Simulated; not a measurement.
# Single-point calculation of CuO

System: CuO (R-3m, 8 atoms in the cell).
Method: DFT PBE, scalar-relativistic, plane waves, PAW.

The structure was built on a prototype by a generator; it need not be a known phase. It belongs to a series of runs on one base structure; here: antiferromagnetic, doubled cell, propagation vector (0, 1/2, 1/2).

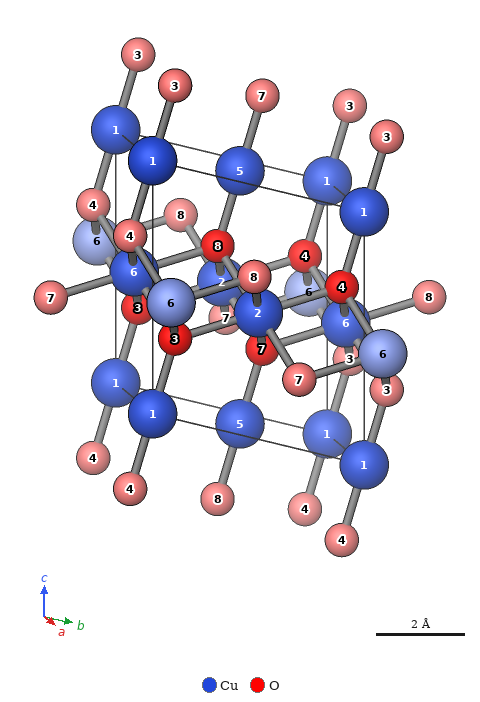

Fig. 1: The structure as given in the input (ball-and-stick view of the reduced cell, seen slightly off an axis; neighbours outside the cell are drawn fainter; atoms are numbered from 1 in the order of the input). An atom can appear more than once, as a periodic image.

**Input**
```yaml
crystal:
  lattice:
    - [1.5136020317, 0.8738785405, 5.667679451]
    - [-1.5136020317, -0.8738785405, 11.335358902]
    - [0.0, -3.4955141619, 11.335358902]
  atoms:
    - { symbol: Cu, position: [0.0, 0.0, 1.0] }
    - { symbol: Cu, position: [0.5, 0.5, 1.0], spin: 1.0 }
    - { symbol: O, position: [0.1061648437, 0.1061648437, 1.0] }
    - { symbol: O, position: [0.8938351563, 0.8938351563, 1.0] }
    - { symbol: Cu, position: [0.0, 0.0, 0.5] }
    - { symbol: Cu, position: [0.5, 0.5, 0.5], spin: -1.0 }
    - { symbol: O, position: [0.1061648437, 0.1061648437, 0.5] }
    - { symbol: O, position: [0.8938351563, 0.8938351563, 0.5] }
basis:
  ecutwfc: 420
kpoints:
  mp_grid: { grid: [18, 18, 9] }
hamiltonian:
  xc: pbe
scf:
  occupations: { method: gaussian, width: 0.1 }
  lower_state_search: "off"
output:
  forces: true
  stress: true
  eigenvalues: true
  populations: true
magnetization:
  spin_polarized: true
```

Run as:
```bash
dft run input.yaml --threads 1 --pin off --max-ram 2560MiB --backend cpu --events-out ev --progress --plain --runs-dir out
```

**Output**
```
basis.fft_grid_basis auto: the FFT boxes are laid along the combinations [[1, 0, 0], [0, 1, -1], [-2, 1, 0]] of the cell's own vectors, 5.931, 3.027 and 5.243 Å long. The dense box has 40×24×36 points. Along the cell's own vectors, as sized, it would have 40×80×80, 7.41 times as many. basis.fft_grid_basis: typed keeps the cell's own vectors: state it where this run's energies or levels are differenced outside the engine with another run's, or held beside a run that keeps those vectors.
Engine: dft, aarch64-unknown-linux-gnu
Pseudopotentials: kind: paw
Pseudopotential: Cu, paw, valence charge 19, recommended cutoff 420 eV (normal), Cu.paw
Pseudopotential: O, paw, valence charge 6, recommended cutoff 420 eV (normal), O.paw
Functional definition: PBE
  parameter kappa = 0.804
  parameter beta = 0.06672455060314922
  exchange = pbe_x(kappa = kappa, mu = beta*pi^2/3)
  correlation = pbe_c(beta = beta)
name one with --spill-dir DIR, on a local disk that has 1.15 GiB free on top of a fifth of its size, which is kept free (a 1 TiB disk: 205.95 GiB free)
with nothing else changed it takes a maximum of at least 3.10 GiB, with nothing to spare, and 3.41 GiB leaves up to a tenth: --max-ram 3.41GiB where that set the maximum, else more of the term that did, and with no share typed, where 3.41 GiB is over 0.88 of the host's memory or its container's limit, a share of 0.88 or more that holds the maximum too (--max-ram-frac F), where one does; The budget is ten elevenths of this run's memory maximum, which was set by `override`, `--max-ram`. Only more of that lifts it, as far as the next of its terms, where there is one: `probe`, the memory found free on the host or within its container's limit (plus what this process already holds); `hard-limit-fraction`, `--max-ram-frac`'s share of the host's memory or its container's limit, at most the whole. Or run on fewer --threads (every phase holds memory for each worker), or reduce the deck (k-points, bands, cutoff, basis.xc_grid; a resume cannot: its deck is fixed); --dry-run prints the memory plan (there is none under scf.eigensolver.kind: dense, nor of a phonons: deck that is refused for the q-mesh of its integrals; under relax.cell it leaves out what runs after the relaxation; the manual's page Python interface lists what else it leaves out, under The engine at run.memory_plan())
```

**Outcome**

| quantity | value |
| --- | --- |
| outcome | refused by the program |
| space group (tolerance 0.01 Å) | R-3m (166) |
| hardware | 1 thread of Arm Neoverse V1, 24 GiB of memory available, shared host |

The program refused the input: “memory limit exceeded: the `cold-start seed` phase needs 3.09 GiB against the run's memory maximum of 2.50 GiB; largest carriers: wavefunctions 2.66 GiB, unmodelled-tail allowance 0.28 GiB, plane-wave basis 0.09 GiB, ion tables 0.06 GiB, trial-orbital tables 0.00 GiB …”

The PBE single point behind this (8 atoms in its input) lasted 8.5 s of wall time on one thread of Arm Neoverse V1. The machine was shared, and the program was a development build.
